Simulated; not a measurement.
# Te on Os(0001): change of the work function

Aim: the work function of Os(0001) at several coverages of Te (hcp site), and the dipole that each adsorbate carries.

Program: an electronic-structure code. Level of theory: plane-wave DFT, r2SCAN, built-in PAW, in the first sound run; inputs show where later runs differ. Results are calculated unless marked as measured.

### Step 1. Set-up

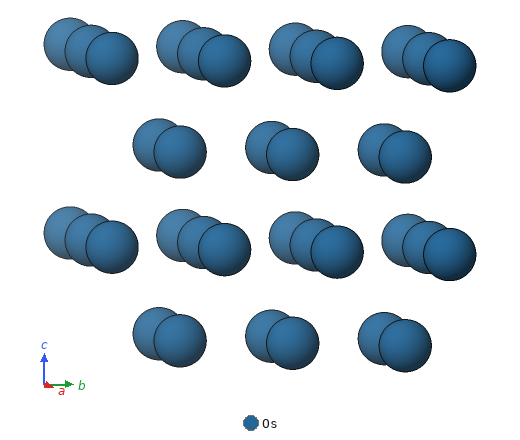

The cell as given, from the side, with the c axis up (osmium blue). 2×3×1 cells are drawn. Some periodic images of atoms are drawn too.

The cell holds 4 atoms: 4 Os. Its edges and angles: a = 2.740 Å, b = 2.740 Å, c = 24.490 Å, α = 90.0°, β = 90.0°, γ = 60.0°. Vacuum lies along c.

### Step 2. The clean slab

The bare slab comes first, as the zero from which every change is counted. The two lowest layers are held at bulk places and the upper ones relax. The dipole correction removes the false field that a one-sided slab makes across the periodic vacuum, so each face gets a flat vacuum level of its own.

input.yaml reads:

```yaml
crystal:
  lattice:
    - [2.74, 0.0, 0.0]
    - [1.37, 2.3729096064, 0.0]
    - [0.0, 0.0, 24.48969]
  atoms:
    - { symbol: Os, position: [0.6666666667, 0.6666666667, 0.3675015894] }
    - { symbol: Os, position: [0.0, 0.0, 0.4558338631] }
    - { symbol: Os, position: [0.6666666667, 0.6666666667, 0.5441661369] }
    - { symbol: Os, position: [0.0, 0.0, 0.6324984106] }
kpoints:
  mp_grid: { grid: [13, 13, 1] }
hamiltonian:
  xc: r2scan
scf:
  occupations: { method: fermi_dirac, width: 0.1 }
  convergence: { dr2_threshold: 1.0e-08 }
efield:
  axis: 3
  dipole_correction: true
  ramp_position: 0.97
  ramp_width: 0.06
relax:
  f_tol: 0.02
  max_steps: 60
  constraints: [{ sites: [0, 1] }]
output:
  write_potential: true
  write_density: true
  volumetric_format: npy
```

Command:

```console
> dft run input.yaml --threads 4 --pin off --max-ram 12288MiB --backend cpu --events-out ev --progress --plain --runs-dir out
```

Numbers of over 12 decimals in the logs are rounded to 6 here.

The log of the run:

```text
Engine: dft, aarch64-unknown-linux-gnu
Pseudopotentials: kind: paw
Pseudopotential: Os, paw, valence charge 16, recommended cutoff 500 eV (meta_gga), Os.paw
Functional definition: r2SCAN
  parameter k0 = 0.174
  parameter k1 = 0.065
  parameter a1 = 4.9479
  exchange = r2scan_x(k0 = k0, k1 = k1, a1 = a1)
  correlation = r2scan_c
Crystal: 4 atoms, lattice volume = 159.226 Å³
Basis set: ecut = 500 eV, 3929 PW (Γ), exchange–correlation on 80×80×720 points (64 copies of the dense FFT grid, shifted against one another)
Bands: 39, of which v1, the nominal top of the filled ones, is band 32 counted from 1 (31 counted from 0)
Symmetry: 6 space group operations
k-points: 21 of 169 (time reversal used)
Non-local potential: Os, projectors of the file, l = 0: 3, l = 1: 2, l = 2: 2, l = 3: 1
PAW form: soft (Blöchl's): semilocal exchange-correlation on the pseudo side does not see the compensation charge
PAW frozen core: Os, regenerated for the run's functional (the file was generated under x = pbe(κ = 0.804, μ = 0.219515), c = pbe(β = 0.066725))
PAW one-centre angular grid: Os, 590 points (default); XC on 160 Gauss nodes
Initial density: superposition of atomic densities (neutral atoms: chi_scale 0, normalization atom), corrected by the library's trained network
Initial wavefunctions: pseudopotential atomic-orbital guess
Functional: x = r2scan, c = r2scan; τ floored in thin density (d = 2e-4 eV/Å³)
SCF iter   1: F=—  HF=-45587.777925 eV  |F-HF|=—  |Δ(HF+E_count)|=         —  Δρ=7.72e-3  dr2=2.18e-1  dr2_τ=7.48e-2  ethr=1.77e-3  p=0.000 e·Å  D=1.48e-14 V/Å  ΔV_dip=-0.00 eV  dr2_dipole=1.60e-7  V_vac-E_F(+/−)=5.59/5.59 eV  ⟨swp⟩=8.5  Hψ=4091  notcnv=0
efield: sawtooth ramp at fractional position 0.9700 (set: `efield.ramp_position`, or a place that a band, a saddle search or an elastic batch's reference lends), width 0.0600; the density the first Hamiltonian is built on has a dipole p = 0.000 e·Å; the dipole correction subtracts the counter field D = 1.48e-14 V/Å, which shifts the + side's vacuum level by -0.00 eV against the − side's; the planar-averaged density in the ramp window peaks in size at 3.8e-5 e/Å³
preconditioner: auto → LDOS  [metal: Δε(μ)=0.025 eV  Ē_g=5.879 eV  σ=0.100 eV  W_gap=0.06  n_scr=18 (ndim 8)  ℏωp=16.6 eV  f_vac=0.578  D(μ)=3.29/eV (n_scr^D=14)  β→1.0]
SCF iter   2: F=—  HF=-45587.867888 eV  |F-HF|=—  |Δ(HF+E_count)|=   9.00e-2  Δρ=2.81e-3  dr2=3.68e-2  dr2_τ=2.19e-3  ethr=3.41e-4  p=-0.000 e·Å  D=-3.68e-5 V/Å  ΔV_dip=0.00 eV  dr2_dipole=8.20e-7  V_vac-E_F(+/−)=5.41/5.41 eV  ⟨swp⟩=2.1  Hψ=1532  notcnv=0
SCF iter   3: F=—  HF=-45587.867402 eV  |F-HF|=—  |Δ(HF+E_count)|=   4.86e-4  Δρ=1.63e-3  dr2=1.52e-2  dr2_τ=8.28e-4  ethr=5.75e-5  p=-0.000 e·Å  D=-1.71e-6 V/Å  ΔV_dip=0.00 eV  dr2_dipole=1.22e-6  V_vac-E_F(+/−)=5.50/5.50 eV  ⟨swp⟩=3.3  Hψ=1817  notcnv=0
SCF iter   4: F=—  HF=-45587.864525 eV  |F-HF|=—  |Δ(HF+E_count)|=   2.88e-3  Δρ=5.21e-4  dr2=1.17e-3  dr2_τ=4.96e-5  ethr=2.38e-5  p=-0.000 e·Å  D=-2.36e-5 V/Å  ΔV_dip=0.00 eV  dr2_dipole=1.91e-7  V_vac-E_F(+/−)=5.48/5.48 eV  ⟨swp⟩=2.0  Hψ=1158  notcnv=0
SCF iter   5: F=—  HF=-45587.864420 eV  |F-HF|=—  |Δ(HF+E_count)|=   1.05e-4  Δρ=1.41e-4  dr2=9.93e-5  dr2_τ=4.17e-6  ethr=1.82e-6  p=-0.000 e·Å  D=-9.74e-6 V/Å  ΔV_dip=0.00 eV  dr2_dipole=3.09e-8  V_vac-E_F(+/−)=5.46/5.46 eV  ⟨swp⟩=2.5  Hψ=1305  notcnv=0
SCF iter   6: F=—  HF=-45587.864426 eV  |F-HF|=—  |Δ(HF+E_count)|=   5.90e-6  Δρ=3.16e-5  dr2=6.01e-6  dr2_τ=1.83e-7  ethr=1.55e-7  p=-0.000 e·Å  D=-1.05e-5 V/Å  ΔV_dip=0.00 eV  dr2_dipole=5.57e-9  V_vac-E_F(+/−)=5.46/5.45 eV  ⟨swp⟩=2.4  Hψ=1308  notcnv=0
SCF iter   7: F=—  HF=-45587.864513 eV  |F-HF|=—  |Δ(HF+E_count)|=   8.70e-5  Δρ=1.16e-5  dr2=2.61e-7  dr2_τ=2.53e-8  ethr=9.39e-9  p=0.000 e·Å  D=5.42e-7 V/Å  ΔV_dip=-0.00 eV  dr2_dipole=2.91e-10  V_vac-E_F(+/−)=5.45/5.45 eV  ⟨swp⟩=3.2  Hψ=1616  notcnv=0
SCF iter   8: F=—  HF=-45587.864513 eV  |F-HF|=—  |Δ(HF+E_count)|=   1.81e-7  Δρ=2.68e-6  dr2=2.33e-8  dr2_τ=3.22e-9  ethr=4.08e-10  p=-0.000 e·Å  D=-3.04e-6 V/Å  ΔV_dip=0.00 eV  dr2_dipole=1.87e-10  V_vac-E_F(+/−)=5.45/5.45 eV  ⟨swp⟩=3.3  Hψ=1750  notcnv=0
SCF iter   9: F=-45587.864513 eV  HF=-45587.864513 eV  |F-HF|=3.06e-9  |Δ(HF+E_count)|=   6.02e-9  Δρ=1.23e-6  dr2=7.05e-9  dr2_τ=4.30e-10  ethr=1.56e-11  p=0.000 e·Å  D=9.63e-7 V/Å  ΔV_dip=-0.00 eV  dr2_dipole=2.77e-12  V_vac-E_F(+/−)=5.45/5.45 eV  ⟨swp⟩=11.1  Hψ=6231  notcnv=0
SCF 1 converged in 9 iterations: F = -45587.864513 eV  dr2 = 7.05e-9
  greatest PAW one-centre occupation: 1.000 electrons in one spin orbital (limit 2), on the Os atom at site 1 (counted from 0), in its partial waves of l = 0
relax step   1: F+E_penalty+E_count = -45587.86451278 eV  Δ(F+E_penalty+E_count) = +0.000e0 eV  max|allowed force component| = 9.967e-1 eV/Å  Δτ_max = 0.0000 Å  (9 SCF iters, accepted)
Initial density: handed on by an earlier stage of this run
Initial wavefunctions: those handed on with the density
SCF iter   1: F=—  HF=-45587.169743 eV  |F-HF|=—  |Δ(HF+E_count)|=         —  Δρ=1.40e-2  dr2=3.63e0  dr2_τ=6.09e0  ethr=3.10e-3  p=0.000 e·Å  D=1.02e-6 V/Å  ΔV_dip=-0.00 eV  dr2_dipole=1.39e0  V_vac-E_F(+/−)=5.36/5.36 eV  ⟨swp⟩=5.5  Hψ=2356  notcnv=0
efield: sawtooth ramp at fractional position 0.9700 (set: `efield.ramp_position`, or a place that a band, a saddle search or an elastic batch's reference lends), width 0.0600; the density the first Hamiltonian is built on has a dipole p = 0.000 e·Å; the dipole correction subtracts the counter field D = 1.02e-6 V/Å, which shifts the + side's vacuum level by -0.00 eV against the − side's; the planar-averaged density in the ramp window peaks in size at 1.3e-5 e/Å³
preconditioner: auto → LDOS  [metal: Δε(μ)=0.059 eV  Ē_g=6.102 eV  σ=0.100 eV  W_gap=0.14  n_scr=18 (ndim 8)  ℏωp=16.6 eV  f_vac=0.587  D(μ)=3.08/eV (n_scr^D=14)  β→1.0]
SCF iter   2: F=—  HF=-45587.944126 eV  |F-HF|=—  |Δ(HF+E_count)|=   7.74e-1  Δρ=1.04e-2  dr2=1.07e0  dr2_τ=5.38e-2  ethr=3.10e-3  p=0.018 e·Å  D=2.08e-2 V/Å  ΔV_dip=-0.51 eV  dr2_dipole=3.10e-1  V_vac-E_F(+/−)=4.98/5.49 eV  ⟨swp⟩=2.2  Hψ=1452  notcnv=0
SCF iter   3: F=—  HF=-45587.842316 eV  |F-HF|=—  |Δ(HF+E_count)|=   1.02e-1  Δρ=3.42e-3  dr2=2.37e-1  dr2_τ=3.68e-3  ethr=1.68e-3  p=0.011 e·Å  D=1.27e-2 V/Å  ΔV_dip=-0.31 eV  dr2_dipole=9.93e-2  V_vac-E_F(+/−)=5.17/5.48 eV  ⟨swp⟩=2.2  Hψ=1299  notcnv=0
[...]
efield: sawtooth ramp at fractional position 0.9700 (set: `efield.ramp_position`, or a place that a band, a saddle search or an elastic batch's reference lends), width 0.0600; the density the first Hamiltonian is built on has a dipole p = 0.002 e·Å; the dipole correction subtracts the counter field D = 2.04e-3 V/Å, which shifts the + side's vacuum level by -0.05 eV against the − side's; the planar-averaged density in the ramp window peaks in size at 6.3e-6 e/Å³
preconditioner: auto → LDOS  [metal: Δε(μ)=0.022 eV  Ē_g=5.953 eV  σ=0.100 eV  W_gap=0.06  n_scr=18 (ndim 8)  ℏωp=16.6 eV  f_vac=0.581  D(μ)=3.24/eV (n_scr^D=14)  β→1.0]
SCF iter   2: F=—  HF=-45587.908016 eV  |F-HF|=—  |Δ(HF+E_count)|=   4.21e-3  Δρ=6.02e-4  dr2=2.18e-3  dr2_τ=5.48e-5  ethr=3.02e-6  p=0.001 e·Å  D=1.03e-3 V/Å  ΔV_dip=-0.03 eV  dr2_dipole=1.41e-4  V_vac-E_F(+/−)=5.41/5.44 eV  ⟨swp⟩=3.5  Hψ=1961  notcnv=0
SCF iter   3: F=—  HF=-45587.907601 eV  |F-HF|=—  |Δ(HF+E_count)|=   4.15e-4  Δρ=2.59e-4  dr2=3.81e-4  dr2_τ=4.79e-6  ethr=3.02e-6  p=0.001 e·Å  D=1.35e-3 V/Å  ΔV_dip=-0.03 eV  dr2_dipole=4.32e-5  V_vac-E_F(+/−)=5.40/5.44 eV  ⟨swp⟩=2.0  Hψ=1136  notcnv=0
SCF iter   4: F=—  HF=-45587.907553 eV  |F-HF|=—  |Δ(HF+E_count)|=   4.76e-5  Δρ=4.61e-5  dr2=2.97e-5  dr2_τ=3.48e-7  ethr=5.96e-7  p=0.001 e·Å  D=1.64e-3 V/Å  ΔV_dip=-0.04 eV  dr2_dipole=1.02e-5  V_vac-E_F(+/−)=5.40/5.44 eV  ⟨swp⟩=2.1  Hψ=1259  notcnv=0
SCF iter   5: F=—  HF=-45587.907550 eV  |F-HF|=—  |Δ(HF+E_count)|=   3.26e-6  Δρ=3.40e-5  dr2=8.40e-6  dr2_τ=1.12e-7  ethr=4.64e-8  p=0.001 e·Å  D=1.66e-3 V/Å  ΔV_dip=-0.04 eV  dr2_dipole=3.47e-6  V_vac-E_F(+/−)=5.39/5.43 eV  ⟨swp⟩=2.2  Hψ=1264  notcnv=0
SCF iter   6: F=—  HF=-45587.907625 eV  |F-HF|=—  |Δ(HF+E_count)|=   7.51e-5  Δρ=9.04e-6  dr2=3.54e-7  dr2_τ=1.90e-8  ethr=1.31e-8  p=0.002 e·Å  D=1.74e-3 V/Å  ΔV_dip=-0.04 eV  dr2_dipole=7.18e-8  V_vac-E_F(+/−)=5.39/5.44 eV  ⟨swp⟩=2.0  Hψ=1135  notcnv=0
SCF iter   7: F=—  HF=-45587.907625 eV  |F-HF|=—  |Δ(HF+E_count)|=   1.73e-8  Δρ=2.06e-6  dr2=3.04e-8  dr2_τ=2.07e-9  ethr=5.53e-10  p=0.002 e·Å  D=1.76e-3 V/Å  ΔV_dip=-0.04 eV  dr2_dipole=5.49e-9  V_vac-E_F(+/−)=5.39/5.44 eV  ⟨swp⟩=3.1  Hψ=1796  notcnv=0
SCF iter   8: F=-45587.907625 eV  HF=-45587.907625 eV  |F-HF|=2.76e-10  |Δ(HF+E_count)|=   1.46e-9  Δρ=5.82e-7  dr2=1.16e-9  dr2_τ=1.90e-10  ethr=1.56e-11  p=0.002 e·Å  D=1.76e-3 V/Å  ΔV_dip=-0.04 eV  dr2_dipole=2.18e-10  V_vac-E_F(+/−)=5.39/5.44 eV  ⟨swp⟩=10.6  Hψ=5778  notcnv=0
SCF 4 converged in 8 iterations: F = -45587.907625 eV  dr2 = 1.16e-9
relax step   4: F+E_penalty+E_count = -45587.90762524 eV  Δ(F+E_penalty+E_count) = -9.325e-4 eV  max|allowed force component| = 1.082e-2 eV/Å  Δτ_max = 0.0064 Å  (8 SCF iters, accepted)
NSCF: frozen V_eff on 21 k-points
the band table was solved once a step of the walk had ended and its energy, with any forces and stress, was formed, with the checks that follow a solve (3701 applications of the Hamiltonian). They found nothing against the state; the energy, forces and stress were not computed again (output.eigenvalues in the input reference)
iter 1 solved again at ethr=1.87e-12 eV; its pass at ethr=3.10e-3 eV (dr2=1.19e-9 eV) is discarded
SCF iter   1: F=—  HF=-45587.907625 eV  |F-HF|=—  |Δ(HF+E_count)|=         —  Δρ=5.83e-7  dr2=1.15e-9  dr2_τ=1.90e-10  ethr=1.87e-12  p=0.002 e·Å  D=1.76e-3 V/Å  ΔV_dip=-0.04 eV  dr2_dipole=2.18e-10  V_vac-E_F(+/−)=5.39/5.44 eV  ⟨swp⟩=2.2  Hψ=3537  notcnv=0
efield: sawtooth ramp at fractional position 0.9700 (kept from the solve that this one continues, or follows in the run), width 0.0600; the density the first Hamiltonian is built on has a dipole p = 0.002 e·Å; the dipole correction subtracts the counter field D = 1.76e-3 V/Å, which shifts the + side's vacuum level by -0.04 eV against the − side's; the planar-averaged density in the ramp window peaks in size at 6.3e-6 e/Å³
preconditioner: auto → LDOS  [metal: Δε(μ)=0.024 eV  Ē_g=5.955 eV  σ=0.100 eV  W_gap=0.06  n_scr=18 (ndim 8)  ℏωp=16.6 eV  f_vac=0.581  D(μ)=3.24/eV (n_scr^D=14)  β→1.0]
SCF iter   2: F=-45587.907625 eV  HF=-45587.907625 eV  |F-HF|=9.46e-11  |Δ(HF+E_count)|=  8.95e-10  Δρ=4.45e-7  dr2=5.84e-10  dr2_τ=7.47e-11  ethr=1.80e-12  p=0.002 e·Å  D=1.76e-3 V/Å  ΔV_dip=-0.04 eV  dr2_dipole=2.14e-12  V_vac-E_F(+/−)=5.39/5.44 eV  ⟨swp⟩=9.6  Hψ=5351  notcnv=0
SCF 5 converged in 2 iterations: F = -45587.907625 eV  dr2 = 5.84e-10
NSCF: frozen V_eff on 21 k-points
the band table was solved once a step of the walk had ended and its energy, with any forces and stress, was formed, with the checks that follow a solve (3587 applications of the Hamiltonian). They found nothing against the state; the energy, forces and stress were not computed again (output.eigenvalues in the input reference)
WARN: The output density's exchange-correlation potential varies sharply where the density is thin. Do not read a vacuum level from v_tot or v_xc, or from such a field of the output density. On a cell that repeats whose density bears no net charge and no dipole along the vacuum's axis use v_es (v_loc + v_h of the components); under efield.dipole_correction with no amplitude use v_es + v_field, which holds any externa [...]
SCF converged after 2 iterations
Free energy (F): -45587.907625 eV
Harris-Foulkes:  -45587.907625 eV  (|F-HF|=9.46e-11)
Internal energy: -45587.798238 eV  (E = F + TS)
E sigma→0 (E₀):  -45587.852931 eV
Entropy (-TS):   -0.109388 eV (-27.347 meV/atom)
Fermi energy:    5.595763 eV
Dipole field:    D = 0.001759 V/Å  (p = 0.001548 e·Å, saw-weighted, corrected)
Work function:   Φ+ = 5.3924 eV   Φ− = 5.4355 eV
Levels:          The Fermi level and band energies are counted from a zero that moves with the ramp; work functions are not
--- Per-component energies (eV) ---
  E_band       = -1606.611395
  E_kinetic    = 2245.464823
  E_local      = -103792.587481  (includes V_loc(G=0)·N_el)
  E_nonlocal   = -5.745562
  E_hartree    = 50994.671605
  E_xc         = -1007.476989
  E_vxc        = -1250.606331  (∫ρ·V_xc dr)
  E_paw        = -36155.466842  (= ΣΔE_a)
  E_vpaw       = -865.838303  (= ΣTr[D̂ρ^β])
  E_aug_tail   = -0.000588  (compensation charges beyond the density's cutoff)
  E_vtau       = 73.356780  (kinetic-family band-sum trace: ∫τ·v_τ [+ j·A + Jᵃ·Aᵃ] dr)
  E_efield     = 0.000001  (sawtooth field / dipole correction)
  E_vefield    = 0.002774  (∫n·V_field dr)
  E_ewald      = 42134.882846
  E_core_change = -1.540051  (= ΣΔE_core)
  E_smearing   = -0.109388  (= −TS)
  E_closure    = 0.000000  (closes the sum)
  Σ components = -45587.907625   (vs F -45587.907625, Δ=0.00e0)
--- Forces (eV/Å), atoms counted from 1 ---
  atom   1  Os     0.00000000    -0.00000000     0.95734291
  atom   2  Os    -0.00000000     0.00000000    -0.96687182
  atom   3  Os    -0.00000000    -0.00000000     0.01083608
  atom   4  Os    -0.00000000     0.00000000    -0.00128647
  max |Σ_I F_I| component: 2.07e-5 eV/Å
--- Band table (eV; the first three rows and the last of 21) ---
  k-point 0: bands = [... 28 lower, 3.1195, 3.3105, 3.3105, 4.7041, 4.7041, 4.9894, 6.0229, 6.0318, ... 3 higher]
  k-point 1: bands = [... 28 lower, 3.2767, 3.3106, 3.4825, 4.4317, 4.6474, 4.8852, 5.2670, 5.9638, ... 3 higher]
  k-point 2: bands = [... 28 lower, 3.2852, 3.6255, 3.8556, 3.9894, 4.4187, 4.7485, 5.1965, 5.8436, ... 3 higher]
  k-point 20: bands = [... 28 lower, 3.2022, 4.0682, 4.9454, 6.5304, 6.6184, 6.8943, 7.3054, 7.6003, ... 3 higher]
--- Relaxed structure (4 steps of the walk, 3 accepted, 0 SCFs on fresh bases) ---
  F+E_penalty+E_count = -45587.90762524 eV   max|allowed force component| = 1.082e-2 eV/Å
  atoms:
    - { symbol: Os, position: [0.666667, 0.666667, 0.3675015894] }
    - { symbol: Os, position: [0.0, 0.0, 0.4558338631] }
    - { symbol: Os, position: [0.666667, 0.666667, 0.543782] }
    - { symbol: Os, position: [-2.40476639738277e-18, 0, 0.628863] }
```

The job ended after 33 s (4 threads of Arm Neoverse V1, shared host; peak memory 0.77 GiB; 2.1 min of CPU time).

Relaxation path:

```csv
step,energy less that of the first step (eV),largest force component (eV/Å)
1,0.0000,0.9967
2,0.0291,1.6064
3,-0.0422,0.1922
4,-0.0431,0.0108
```

Relaxation step 2 was tried and not accepted.

Forces are held to the 6 operations that the run works with; a distortion that breaks them can't arise in this run.

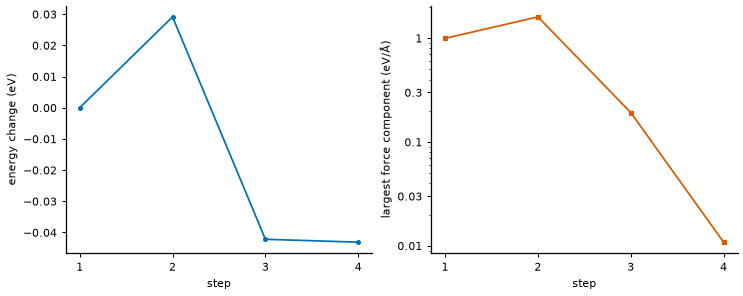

Energy and largest force along the relaxation.

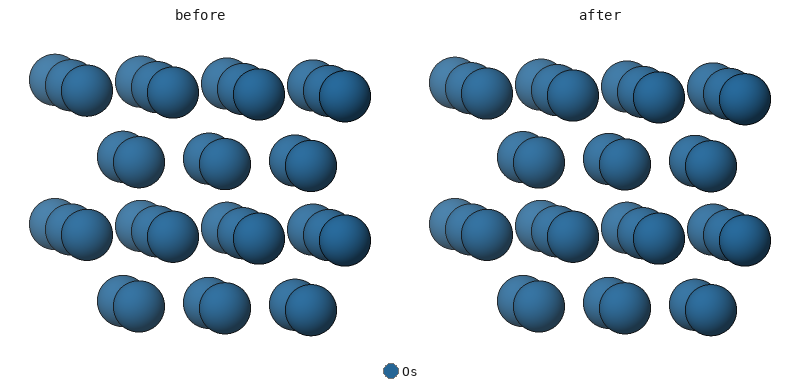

Before and after, at one scale.

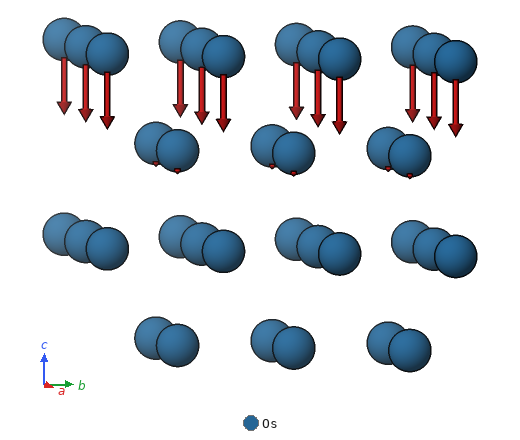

Displacements in the relaxation, exaggerated; the longest in the cell stands for 0.09 Å. 2×3×1 cells are drawn. Some periodic images of atoms are drawn too.

The atoms that moved most (Å):

```csv
atom,dx,dy,dz,length
Os4,0.000,0.000,-0.089,0.089
Os3,0.000,0.000,-0.009,0.009
```

The relaxed structure:

```xyz
4
Lattice="2.7400 0.0000 0.0000 1.3700 2.3729 0.0000 0.0000 0.0000 24.4897" Properties=species:S:1:pos:R:3
Os    2.7400    1.5819    9.0000
Os    0.0000    0.0000   11.1632
Os    2.7400    1.5819   13.3170
Os    0.0000    0.0000   15.4007
```

Numbers from this step:

```yaml
energy_at_zero_smearing: -45587.8529 eV
work_function_upper_face: 5.392 eV
work_function_lower_face: 5.435 eV
dipole_along_the_normal: 0.001548 e·Å
step_between_the_vacuum_levels: -0.04309 eV
```

Running mean over 2.16323 Å of the planar mean; the ramp of the sawtooth is left out. The electron's electrostatic potential energy less the Fermi level by z:

```csv
z (Å),electron's electrostatic potential energy less the Fermi level (eV)
3,5.44
4,5.44
5,5.43
6,5.34
7,4.12
8,-4.90
9,-12.0
10,-12.6
11,-12.8
12,-13.0
13,-13.0
14,-13.5
15,-12.9
16,-9.27
17,1.69
18,5.11
19,5.37
20,5.39
21,5.39
```

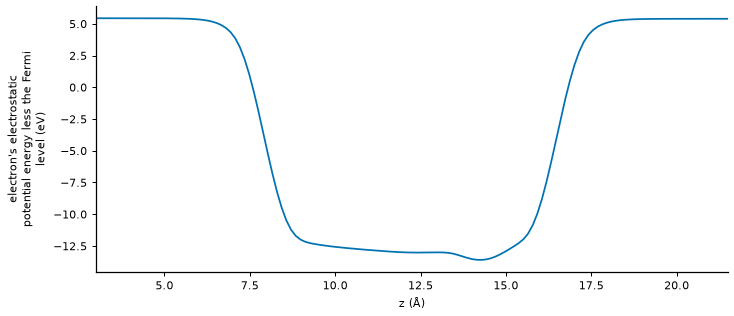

Electron's electrostatic potential energy less the Fermi level against z.

The relaxation took 4 steps and lowered the energy by 0.043 eV; the largest force on the free atoms ends at 0.011 eV/Å.

The work function of the upper face is 5.39 eV.

(Continued in part 2 of 5.)

[Logs are printed without paths, hosts, clocks, repeated set-up lines and the standing remarks that a program may print on its own settings, such as how far it seeks lower states.]

[Hosts, paths, dates, database ids (printed as entryN), source tags and the programs' standing remarks are cut or masked in the printed files.]

[Maps of the electrostatic potential energy from the program leave out the sawtooth potential of an applied field or a dipole correction, so their vacuum need not be flat; planar profiles and work functions include it.]
